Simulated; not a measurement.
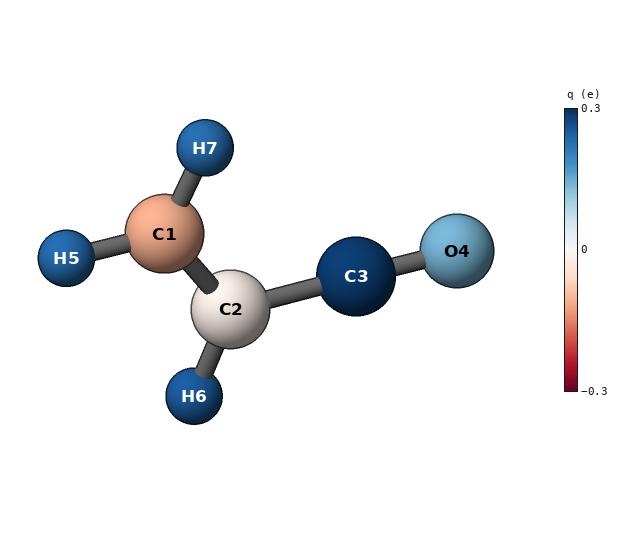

Atoms are coloured by their Mulliken charges. State: charge +1, singlet. The computed structure is the end point of a PBE0-D4/def2-TZVP optimisation. No frequency run is at hand to confirm it as a minimum. Properties computed with RKS PBE0-D4/def2-TZVP.

**Which atom carries the highest charge (most positive or least negative)?**

C3 (0.28 e).

**And the lowest?**

C1 (−0.11 e).

List the Mulliken charges.

```
atom  value (e)
  C1      −0.11
  C2      −0.02
  C3       0.28
  O4       0.14
  H5       0.23
  H6       0.25
  H7       0.23
```

Mulliken values depend strongly on the basis set and can even reverse the polarity of a bond.

Timing: the PBE0-D4/def2-TZVP relaxation behind this (7 atoms in its input) took 35 s of wall time on 2 threads of Intel Xeon 6975P-C. The host was shared with other jobs. The program was a development build.
